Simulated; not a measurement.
# Gap series from Ni(111) / 4.0 Å vacuum / Ni(111), part 2 of 2

Wanted: the decay constant and apparent barrier from a series of gaps about Ni(111) / 4.0 Å vacuum / Ni(111).

unnamed code; plane-wave DFT, PBE, PAW files, collinear spin; density and current solved under bias between two reservoirs (Landauer), atoms on ideal sites; PAW set soft_1.

So far: Set-up; Gap of 4.0 Å.

### Step 2. Gap of 4.0 Å (continued)

Open channels of the leads at 0 V, zone mean against energy, zero at the Fermi level:

| energy (eV) | channels left up | channels_left down | channels right up | channels_right down |
| --- | --- | --- | --- | --- |
| -0.288 | 0.547 | 1.43 | 0.547 | 1.43 |
| -0.252 | 0.578 | 1.56 | 0.578 | 1.56 |
| -0.216 | 0.608 | 1.67 | 0.608 | 1.67 |
| -0.180 | 0.637 | 1.7 | 0.637 | 1.7 |
| -0.144 | 0.593 | 1.58 | 0.593 | 1.58 |
| -0.108 | 0.593 | 1.56 | 0.593 | 1.56 |
| -0.072 | 0.593 | 1.62 | 0.593 | 1.62 |
| -0.036 | 0.593 | 1.72 | 0.593 | 1.72 |
| 0.000 | 0.623 | 1.80 | 0.623 | 1.80 |
| 0.036 | 0.623 | 1.77 | 0.623 | 1.77 |
| 0.072 | 0.623 | 1.88 | 0.623 | 1.88 |
| 0.108 | 0.623 | 1.89 | 0.623 | 1.89 |
| 0.144 | 0.652 | 1.75 | 0.652 | 1.75 |
| 0.180 | 0.682 | 1.45 | 0.682 | 1.45 |
| 0.216 | 0.682 | 1.24 | 0.682 | 1.24 |
| 0.252 | 0.682 | 1.13 | 0.682 | 1.13 |
| 0.288 | 0.682 | 0.998 | 0.682 | 0.998 |

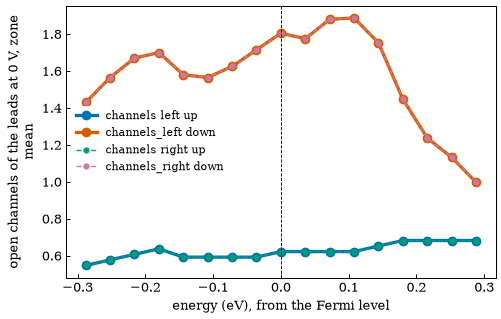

Open channels of the leads at 0 V, zone mean, plotted against energy.

Hartree potential energy less that at 0 V, planar mean against z:

| z (Å) | 0.4 V (eV) | 0.8 V (eV) |
| --- | --- | --- |
| 0.0 | 4.0e-4 | 0.0011 |
| 2.5 | 0.0932 | 0.187 |
| 5.0 | 0.181 | 0.364 |
| 7.5 | 0.200 | 0.400 |
| 10.0 | 0.199 | 0.398 |
| 12.5 | 0.196 | 0.395 |
| 15.0 | 0.198 | 0.398 |
| 17.5 | 0.193 | 0.388 |
| 20.0 | 0.185 | 0.372 |
| 22.5 | 0.183 | 0.370 |
| 25.0 | 0.189 | 0.379 |
| 27.5 | 0.195 | 0.394 |
| 30.0 | 0.181 | 0.347 |
| 32.5 | -0.170 | -0.337 |
| 35.0 | -0.190 | -0.382 |
| 37.5 | -0.195 | -0.392 |
| 40.0 | -0.188 | -0.378 |
| 42.5 | -0.184 | -0.370 |
| 45.0 | -0.188 | -0.379 |
| 47.5 | -0.198 | -0.396 |
| 50.0 | -0.197 | -0.395 |
| 52.5 | -0.198 | -0.395 |
| 55.0 | -0.199 | -0.397 |
| 57.5 | -0.188 | -0.377 |
| 60.0 | -0.102 | -0.204 |
| 62.5 | -0.00935 | -0.0184 |

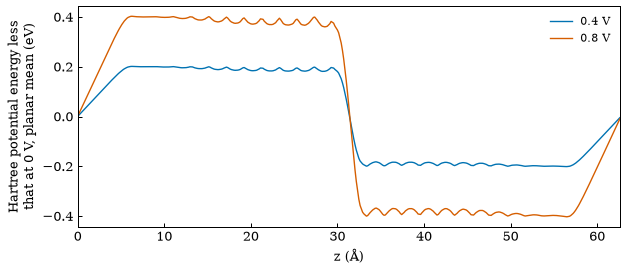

Hartree potential energy less that at 0 V, planar mean, plotted against z.

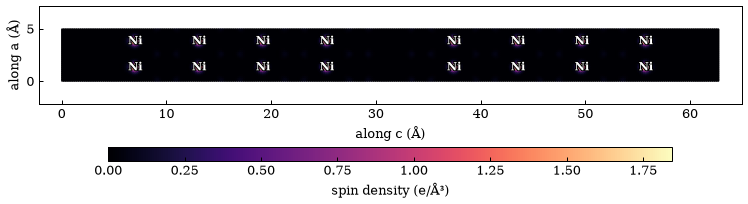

Spin density in the ca plane at fractional y = 0.000, with atoms of Ni within 0.2 Å of it. The map starts off the cell's origin, so that atoms lie inside it.

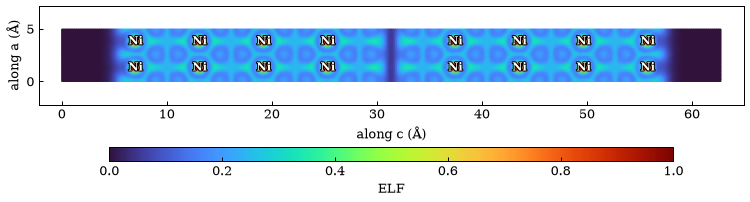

ELF in the ca plane at fractional y = 0.000, with atoms of Ni within 0.2 Å of it. It is the smooth field of the valence electrons, not physical close to the nuclei. The map starts off the cell's origin, so that atoms lie inside it.

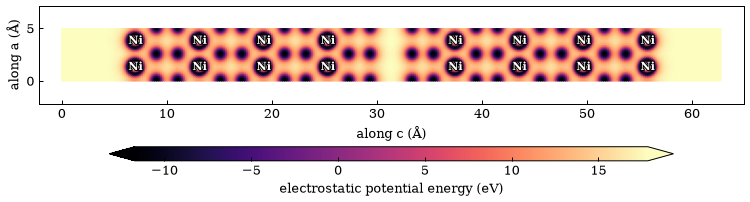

Electrostatic potential energy in the ca plane at fractional y = 0.000, with atoms of Ni within 0.2 Å of it. With pseudopotentials it is smooth inside the atoms' cores, unlike the true potential. The map starts off the cell's origin, so that atoms lie inside it.

I/V at 0.4 V is 0.1812 G0 per cell.

By hand: at 0.8 V the transmission averages 0.169 per spin between −V/2 and V/2, so I ≈ G0 T V = 7.748×10⁻⁵ S × 0.169 × 0.8 V = 1.0e-5 A, against 1.0e-5 A from the program's sum.

### Step 3. Gap of 5.5 Å, plane to plane

The gap changes to 5.5 Å.

The cell differs from the one that the last finished run ended in (c 62.761 → 64.261 Å).

Contents of input.yaml:

```yaml
crystal:
  lattice:
    - [2.4918442969, 0.0, 0.0]
    - [-1.2459221485, 2.1580004634, 0.0]
    - [0.0, 0.0, 64.2608116697]
  atoms:
    - { symbol: Ni, position: [0.0, 0.0, 0.108931086], spin: 1.0 }
    - { symbol: Ni, position: [0.3333333333, 0.6666666667, 0.1405924095], spin: 1.0 }
    - { symbol: Ni, position: [0.6666666667, 0.3333333333, 0.172253733], spin: 1.0 }
    - { symbol: Ni, position: [0.0, 0.0, 0.2039150566], spin: 1.0 }
    - { symbol: Ni, position: [0.3333333333, 0.6666666667, 0.2355763801], spin: 1.0 }
    - { symbol: Ni, position: [0.6666666667, 0.3333333333, 0.2672377036], spin: 1.0 }
    - { symbol: Ni, position: [0.0, 0.0, 0.2988990271], spin: 1.0 }
    - { symbol: Ni, position: [0.3333333333, 0.6666666667, 0.3305603507], spin: 1.0 }
    - { symbol: Ni, position: [0.6666666667, 0.3333333333, 0.3622216742], spin: 1.0 }
    - { symbol: Ni, position: [0.0, 0.0, 0.3938829977], spin: 1.0 }
    - { symbol: Ni, position: [0.3333333333, 0.6666666667, 0.4255443213], spin: 1.0 }
    - { symbol: Ni, position: [0.6666666667, 0.3333333333, 0.4572056448], spin: 1.0 }
    - { symbol: Ni, position: [0.3333333333, 0.6666666667, 0.5427943552], spin: 1.0 }
    - { symbol: Ni, position: [0.6666666667, 0.3333333333, 0.5744556787], spin: 1.0 }
    - { symbol: Ni, position: [0.0, 0.0, 0.6061170023], spin: 1.0 }
    - { symbol: Ni, position: [0.3333333333, 0.6666666667, 0.6377783258], spin: 1.0 }
    - { symbol: Ni, position: [0.6666666667, 0.3333333333, 0.6694396493], spin: 1.0 }
    - { symbol: Ni, position: [0.0, 0.0, 0.7011009729], spin: 1.0 }
    - { symbol: Ni, position: [0.3333333333, 0.6666666667, 0.7327622964], spin: 1.0 }
    - { symbol: Ni, position: [0.6666666667, 0.3333333333, 0.7644236199], spin: 1.0 }
    - { symbol: Ni, position: [0.0, 0.0, 0.7960849434], spin: 1.0 }
    - { symbol: Ni, position: [0.3333333333, 0.6666666667, 0.827746267], spin: 1.0 }
    - { symbol: Ni, position: [0.6666666667, 0.3333333333, 0.8594075905], spin: 1.0 }
    - { symbol: Ni, position: [0.0, 0.0, 0.891068914], spin: 1.0 }
magnetization:
  spin_polarized: true
kpoints:
  mp_grid: { grid: [9, 9, 1] }
hamiltonian:
  xc: pbe
  pseudopotentials: { kind: paw, paw: { folder: soft_1 } }
scf:
  occupations: { method: fermi_dirac, width: 0.1 }
  max_iter: 80
output:
  current_voltage:
    leads: [[5, 6], [17, 18]]
    bias: [0.4, 0.8]
    kmesh: [20, 20]
    de: 0.036
    electrode_ends: [11, 12]
  write_potential: true
  write_density: true
  volumetric_format: npy
```

Run with:

```console
> dft run input.yaml --threads 4 --pin off --max-ram 15360MiB --backend cpu --events-out ev --progress --plain --runs-dir out
```

Numbers of over 12 decimals in the logs are rounded to 6 here.

The log of the run:

```text
[...]
Crystal: 24 atoms, lattice volume = 345.556 Å³
Basis set: ecut = 420 eV, 6509 PW (Γ)
Bands: 274, of which v1, the nominal top of the filled ones, is band 216 counted from 1 (215 counted from 0)
Symmetry: 12 space group operations
[...]
k-points: 12 of 81
[...]
Starting moments: Σ|m| = 24 μB on 24 of 24 sites
[...]
SCF iter   1: F=—  HF=-140134.246128 eV  |F-HF|=—  |Δ(HF+E_count)|=         —  Δρ=3.95e-2 (↑3.12e-2 ↓3.95e-2)  dr2=2.40e1  dr2_m=3.47e-1  M=20.604 μB ∫|m|=21.852 μB  β_m=0.30  ethr=3.10e-3  ⟨swp⟩=6.3  Hψ=25336  notcnv=0  defer=422
[...]
SCF iter  18: F=-140151.452462 eV  HF=-140151.452462 eV  |F-HF|=6.48e-8  |Δ(HF+E_count)|=   9.69e-9  Δρ=1.85e-6 (↑7.29e-7 ↓1.85e-6)  dr2=6.70e-8  dr2_m=1.64e-9  M=14.332 μB ∫|m|=16.561 μB  ethr=1.53e-11  ⟨swp⟩=12.0  Hψ=33981  notcnv=0
SCF 1 converged in 18 iterations: F = -140151.452462 eV  dr2 = 6.70e-8
[...]
bias +0 V, iteration  1: dr2 1.15e-1 eV, mean Fermi level 12.3562 eV
bias +0 V, iteration  2: dr2 4.20e-2 eV, mean Fermi level 12.3574 eV
bias +0 V, iteration  3: dr2 5.20e-3 eV, mean Fermi level 12.3537 eV
bias +0 V, iteration  4: dr2 1.06e-2 eV, mean Fermi level 12.3599 eV
bias +0 V, iteration  5: dr2 2.13e-2 eV, mean Fermi level 12.3559 eV
bias +0 V, iteration  6: dr2 3.13e-3 eV, mean Fermi level 12.3589 eV
bias +0 V, iteration  7: dr2 5.52e-4 eV, mean Fermi level 12.3570 eV
bias +0 V, iteration  8: dr2 3.25e-4 eV, mean Fermi level 12.3575 eV
bias +0 V, iteration  9: dr2 2.19e-4 eV, mean Fermi level 12.3566 eV
bias +0 V, iteration 10: dr2 7.90e-4 eV, mean Fermi level 12.3573 eV
bias +0 V, iteration 11: dr2 2.97e-4 eV, mean Fermi level 12.3564 eV
bias +0 V, iteration 12: dr2 5.91e-5 eV, mean Fermi level 12.3572 eV
bias +0 V, iteration 13: dr2 1.24e-5 eV, mean Fermi level 12.3565 eV
bias +0 V, iteration 14: dr2 9.36e-6 eV, mean Fermi level 12.3567 eV
bias +0 V, iteration 15: dr2 5.74e-6 eV, mean Fermi level 12.3566 eV
bias +0 V, iteration 16: dr2 6.66e-6 eV, mean Fermi level 12.3565 eV
bias +0 V, iteration 17: dr2 2.62e-6 eV, mean Fermi level 12.3568 eV
bias +0 V, iteration 18: dr2 8.68e-7 eV, mean Fermi level 12.3566 eV
bias +0 V, iteration 19: dr2 2.08e-7 eV, mean Fermi level 12.3566 eV
bias +0 V, iteration 20: dr2 5.77e-8 eV, mean Fermi level 12.3566 eV
bias +0.4 V, iteration  1: dr2 2.06e3 eV, mean Fermi level 12.3522 eV
bias +0.4 V, iteration  2: dr2 1.18e3 eV, mean Fermi level 12.3544 eV
bias +0.4 V, iteration  3: dr2 1.63e0 eV, mean Fermi level 12.3615 eV
bias +0.4 V, iteration  4: dr2 1.85e1 eV, mean Fermi level 12.3118 eV
bias +0.4 V, iteration  5: dr2 1.85e0 eV, mean Fermi level 12.3703 eV
bias +0.4 V, iteration  6: dr2 1.10e0 eV, mean Fermi level 12.3556 eV
bias +0.4 V, iteration  7: dr2 9.27e-2 eV, mean Fermi level 12.3547 eV
bias +0.4 V, iteration  8: dr2 7.51e-2 eV, mean Fermi level 12.3556 eV
bias +0.4 V, iteration  9: dr2 1.48e-2 eV, mean Fermi level 12.3557 eV
bias +0.4 V, iteration 10: dr2 1.01e-2 eV, mean Fermi level 12.3558 eV
bias +0.4 V, iteration 11: dr2 7.74e-3 eV, mean Fermi level 12.3567 eV
bias +0.4 V, iteration 12: dr2 1.87e-2 eV, mean Fermi level 12.3561 eV
bias +0.4 V, iteration 13: dr2 5.10e-3 eV, mean Fermi level 12.3565 eV
bias +0.4 V, iteration 14: dr2 7.41e-4 eV, mean Fermi level 12.3564 eV
bias +0.4 V, iteration 15: dr2 1.50e-3 eV, mean Fermi level 12.3563 eV
bias +0.4 V, iteration 16: dr2 8.62e-4 eV, mean Fermi level 12.3562 eV
bias +0.4 V, iteration 17: dr2 1.17e-3 eV, mean Fermi level 12.3562 eV
bias +0.4 V, iteration 18: dr2 7.70e-4 eV, mean Fermi level 12.3562 eV
bias +0.4 V, iteration 19: dr2 2.62e-4 eV, mean Fermi level 12.3562 eV
bias +0.4 V, iteration 20: dr2 1.57e-5 eV, mean Fermi level 12.3563 eV
[...]
bias +0.8 V, iteration  6: dr2 1.72e-4 eV, mean Fermi level 12.3551 eV
bias +0.8 V, iteration  7: dr2 1.55e-5 eV, mean Fermi level 12.3552 eV
bias +0.8 V, iteration  8: dr2 1.59e-5 eV, mean Fermi level 12.3551 eV
bias +0.8 V, iteration  9: dr2 9.66e-6 eV, mean Fermi level 12.3552 eV
bias +0.8 V, iteration 10: dr2 2.80e-6 eV, mean Fermi level 12.3551 eV
bias +0.8 V, iteration 11: dr2 1.40e-6 eV, mean Fermi level 12.3551 eV
bias +0.8 V, iteration 12: dr2 9.38e-7 eV, mean Fermi level 12.3551 eV
bias +0.8 V, iteration 13: dr2 7.32e-7 eV, mean Fermi level 12.3551 eV
bias +0.8 V, iteration 14: dr2 7.19e-7 eV, mean Fermi level 12.3551 eV
bias +0.8 V, iteration 15: dr2 1.19e-7 eV, mean Fermi level 12.3551 eV
bias +0.8 V, iteration 16: dr2 1.40e-7 eV, mean Fermi level 12.3551 eV
bias +0.8 V, iteration 17: dr2 4.01e-8 eV, mean Fermi level 12.3551 eV
transmission: 261 of 2552 steps passed
transmission: 515 of 2552 steps passed
[...]
transmission: 2552 of 2552 steps passed
[...]
SCF converged after 18 iterations
Magnetization: 14.3322 μB (223.1661 up, 208.8339 down)
Absolute magnetization: 16.5871 μB (∫|ρ↑−ρ↓|, with the PAW one-centre terms)
[...]
Per-site moments (μB) at R_I (Å): [(0.674953, 1.027886), (0.668569, 1.027886), (0.626964, 1.027886), (0.612778, 1.027886), (0.615798, 1.027886), (0.618358, 1.027886), (0.618458, 1.027886), (0.615947, 1.027886), (0.612702, 1.027886), (0.626602, 1.027886), (0.668160, 1.027886), (0.674123, 1.027886), (0.674123, 1.027886), (0.668160, 1.027886), (0.626602, 1.027886), (0.612702, 1.027886), (0.615947, 1.027886), (0.618458, 1.027886), (0.618358, 1.027886), (0.615798, 1.027886), (0.612778, 1.027886), (0.626964, 1.027886), (0.668569, 1.027886), (0.674953, 1.027886)]
Free energy (F): -140151.452462 eV
[...]
Internal energy: -140150.113936 eV  (E = F + TS)
E sigma→0 (E₀):  -140150.783199 eV
Entropy (-TS):   -1.338525 eV (-55.772 meV/atom)
Fermi energy:    12.354317 eV
[...]
--- Band table (eV; the first three rows and the last of 24) ---
  k-point 0 ↑: bands = [... 212 lower, 11.3284, 11.3284, 11.3284, 11.3284, 11.4510, 11.4624, 11.4624, 11.4624, ... 54 higher]
  k-point 1 ↑: bands = [... 212 lower, 11.2627, 11.2648, 11.2648, 11.2738, 11.3555, 11.3555, 11.4378, 11.4496, ... 54 higher]
  k-point 2 ↑: bands = [... 212 lower, 11.3422, 11.3422, 11.4126, 11.4126, 11.5037, 11.5037, 11.5238, 11.5345, ... 54 higher]
  k-point 11 ↓: bands = [... 212 lower, 12.4755, 12.4755, 12.4805, 12.4805, 17.2938, 17.2938, 17.2978, 17.2978, ... 54 higher]
--- Current–voltage curve ---
[...]
electrodes : end at 29.38 and 34.88 Å
  density    : 290 bands, filled at a thermal energy of 1.000e-1 eV; current at 300 K
[...]
At 0 V the conductance is 9.9608e-7 S, 1.8523e13 S/m².
```

Wall time 30 min (4 threads of Arm Neoverse V1, shared host); peak memory 4.1 GiB.

This step gave:

| Item | Value |
| --- | --- |
| free energy | -140151.4525 eV |
| energy at zero smearing | -140150.7832 eV |
| Fermi energy | 12.35 eV |
| magnetization | 14.33 μB |
| conductance at 0 V | 1.85e13 S/m² |
| conductance at 0 V per cell | 0.01286 G₀ |
| current at 0.4 V | 3.94e-7 A |
| voltage drop at 0.4 V | 0.3979 V |
| current at 0.8 V | 8.32e-7 A |
| voltage drop at 0.8 V | 0.7954 V |
| I/V at the lowest positive bias, per cell | 0.01272 G₀ |

Cell area 5.377 Å². Table of current through one cell by bias:

| bias (V) | I (μA) | current ampere up (μA) | current_ampere down (μA) |
| --- | --- | --- | --- |
| 0.000 | 0 | 0 | 0 |
| 0.400 | 0.394 | 0.166 | 0.228 |
| 0.800 | 0.832 | 0.307 | 0.525 |

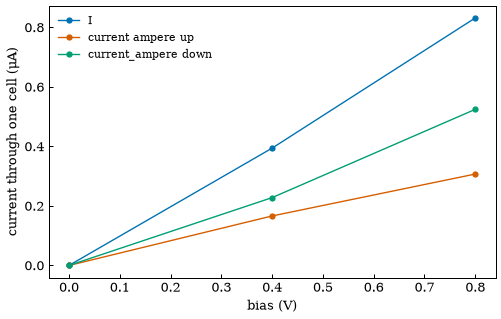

Current through one cell, plotted against bias.

Curves for up to five of the biases; the window between the two Fermi levels is ±V/2. Table of transmission per spin, zone mean, spin up by energy, zero at the mean Fermi level; read off at these points:

| energy (eV) | 0 V | 0.4 V | 0.8 V |
| --- | --- | --- | --- |
| -0.684 | - | - | 0.00715 |
| -0.576 | - | - | 0.00775 |
| -0.468 | - | 0.00656 | 0.00949 |
| -0.360 | - | 0.00688 | 0.00843 |
| -0.252 | 0.00801 | 0.00797 | 0.00845 |
| -0.144 | 0.00957 | 0.00943 | 0.00879 |
| -0.036 | 0.0115 | 0.0113 | 0.00778 |
| 0.000 | 0.0123 | 0.0120 | 0.00818 |
| 0.036 | 0.0131 | 0.0127 | 0.00859 |
| 0.144 | 0.0163 | 0.0101 | 0.0101 |
| 0.252 | 0.0208 | 0.0119 | 0.0122 |
| 0.360 | - | 0.0143 | 0.0149 |
| 0.468 | - | 0.0174 | 0.0181 |
| 0.576 | - | - | 0.0156 |
| 0.684 | - | - | 0.0199 |

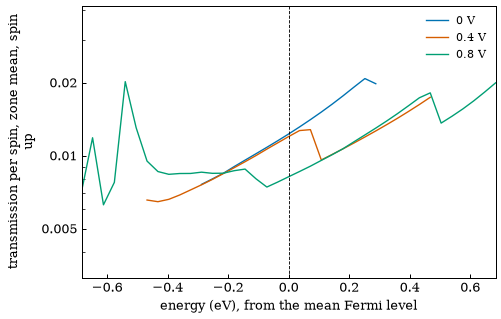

Transmission per spin, zone mean, spin up against energy.

Curves for up to five of the biases; the window between the two Fermi levels is ±V/2. Transmission per spin, zone mean, spin down against energy, zero at the mean Fermi level; read off at these points:

| energy (eV) | 0 V | 0.4 V | 0.8 V |
| --- | --- | --- | --- |
| -0.684 | - | - | 0.0274 |
| -0.576 | - | - | 0.0281 |
| -0.468 | - | 0.0232 | 0.0179 |
| -0.360 | - | 0.0137 | 0.0220 |
| -0.252 | 0.0217 | 0.0206 | 0.0196 |
| -0.144 | 0.0146 | 0.0176 | 0.0131 |
| -0.036 | 0.0132 | 0.0129 | 0.0236 |
| 0.000 | 0.0132 | 0.0128 | 0.0224 |
| 0.036 | 0.0134 | 0.0125 | 0.0161 |
| 0.108 | 0.0142 | 0.0121 | 0.0143 |
| 0.144 | 0.0125 | 0.0124 | 0.0145 |
| 0.252 | 0.0119 | 0.0135 | 0.0121 |
| 0.360 | - | 0.0141 | 0.0129 |
| 0.468 | - | 0.0117 | 0.0144 |
| 0.576 | - | - | 0.0138 |
| 0.684 | - | - | 0.0170 |

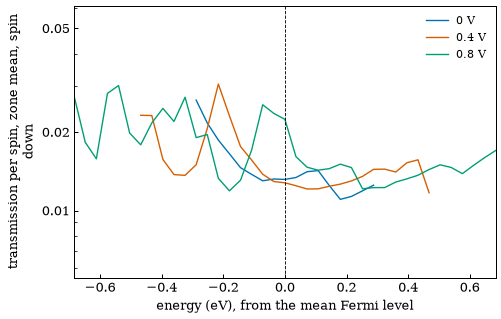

Transmission per spin, zone mean, spin down, plotted against energy.

Open channels of the leads at 0 V, zone mean against energy, zero at the Fermi level:

| energy (eV) | channels left up | channels_left down | channels right up | channels_right down |
| --- | --- | --- | --- | --- |
| -0.288 | 0.547 | 1.43 | 0.547 | 1.43 |
| -0.252 | 0.578 | 1.56 | 0.578 | 1.56 |
| -0.216 | 0.608 | 1.67 | 0.608 | 1.67 |
| -0.180 | 0.637 | 1.7 | 0.637 | 1.7 |
| -0.144 | 0.593 | 1.58 | 0.593 | 1.58 |
| -0.108 | 0.593 | 1.56 | 0.593 | 1.56 |
| -0.072 | 0.593 | 1.62 | 0.593 | 1.62 |
| -0.036 | 0.593 | 1.72 | 0.593 | 1.72 |
| 0.000 | 0.623 | 1.80 | 0.623 | 1.80 |
| 0.036 | 0.623 | 1.77 | 0.623 | 1.77 |
| 0.072 | 0.623 | 1.88 | 0.623 | 1.88 |
| 0.108 | 0.623 | 1.89 | 0.623 | 1.89 |
| 0.144 | 0.652 | 1.75 | 0.652 | 1.75 |
| 0.180 | 0.682 | 1.45 | 0.682 | 1.45 |
| 0.216 | 0.682 | 1.25 | 0.682 | 1.25 |
| 0.252 | 0.682 | 1.13 | 0.682 | 1.13 |
| 0.288 | 0.682 | 0.998 | 0.682 | 0.998 |

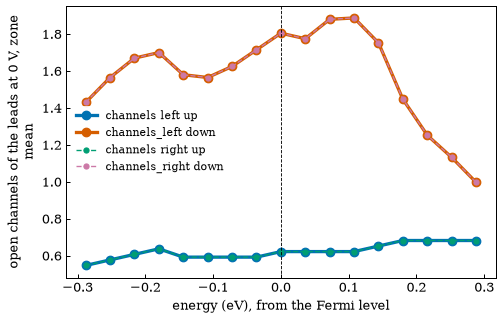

Open channels of the leads at 0 V, zone mean, plotted against energy.

The Hartree potential energy less that at 0 V, planar mean by z:

| z (Å) | 0.4 V (eV) | 0.8 V (eV) |
| --- | --- | --- |
| 5 | 0.182 | 0.363 |
| 10 | 0.200 | 0.399 |
| 15 | 0.200 | 0.398 |
| 20 | 0.198 | 0.395 |
| 25 | 0.199 | 0.397 |
| 30 | 0.201 | 0.405 |
| 35 | -0.201 | -0.403 |
| 40 | -0.198 | -0.397 |
| 45 | -0.200 | -0.401 |
| 50 | -0.200 | -0.400 |
| 55 | -0.200 | -0.401 |
| 60 | -0.158 | -0.318 |

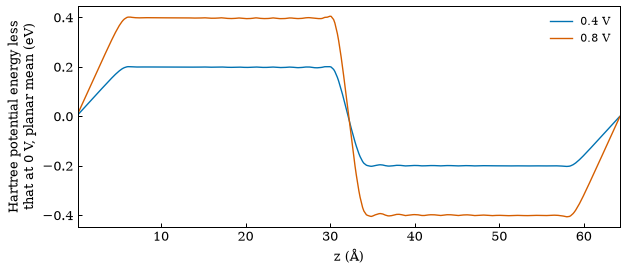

Hartree potential energy less that at 0 V, planar mean, plotted against z.

I/V at 0.4 V is 0.01272 G0 per cell, against 0.1812 at 4 Å.

By hand for the two widest gaps: β = ln(0.181/0.0127) / (5.5 − 4) Å = 1.77 Å⁻¹, and ħ²β²/8m = 0.9525 eV Å² × β² = 2.99 eV.

### Step 4. Differences of the sweep at 4.0 Å

This step: plane-wave DFT, PBE, PAW files, collinear spin; density and current solved under bias between two reservoirs (Landauer), differences of the sweep; PAW set soft_1.

dI/dV by differences against bias:

| bias (V) | dI/dV by differences (G0 a cell) |
| --- | --- |
| 0.200 | 0.181 |
| 0.600 | 0.155 |

### Step 5. Differences of the sweep at 5.5 Å

dI/dV by differences against bias:

| bias (V) | dI/dV by differences (G0 a cell) |
| --- | --- |
| 0.200 | 0.0127 |
| 0.600 | 0.0141 |

### Step 6. The decay with the gap

This step: plane-wave DFT, PBE, PAW files, collinear spin; density and current solved under bias between two reservoirs (Landauer), atoms on ideal sites; fit of ln against the gap; PAW set soft_1.

Conductance at 0 V against gap:

| gap (Å) | conductance at 0 V (S/m²) |
| --- | --- |
| 4.000 | 3.1e14 |
| 5.500 | 1.9e13 |

Current at 0.8 V against gap:

| gap (Å) | current at 0.8 V (μA) |
| --- | --- |
| 4.000 | 10.4 |
| 5.500 | 0.832 |

### Step 7. What came out

```yaml
i_v_at_0p4_v_gap_4_a: 0.1812 G0 per cell
i_v_at_0p4_v_gap_5p5_a: 0.01272 G0 per cell
decay_constant_beta_between_the_two_widest_gaps: 1.77 Å⁻¹
apparent_barrier_2beta_2_8m_from_the_widest_gaps: 2.99 eV
```

**Reading.** Between the two widest gaps the current (at 0.4 V) falls by a factor of 5.9 per ångström (β = 1.8 Å⁻¹), an apparent barrier of 3.0 eV. The gaps are counted from plane to plane of nuclei. An apparent barrier under the work function is expected while the two surface potentials overlap. At 0.8 V the share of the bias that falls between the cuts in the two leads rises from 95 % at 4 Å to 99.4 % at 5.5 Å. On every other k-point the current at 5.5 Å differs by up to 20 % (at 0.4 V), so the mesh isn't converged. One magnetic start was tried, and the two spins conduct in parallel without mixing.

[Logs are printed without paths, hosts, clocks, repeated set-up lines and the standing remarks that a program may print on its own settings, such as how far it seeks lower states.]

[Hosts, paths, dates, database ids (printed as entryN), source tags and the programs' standing remarks are cut or masked in the printed files.]
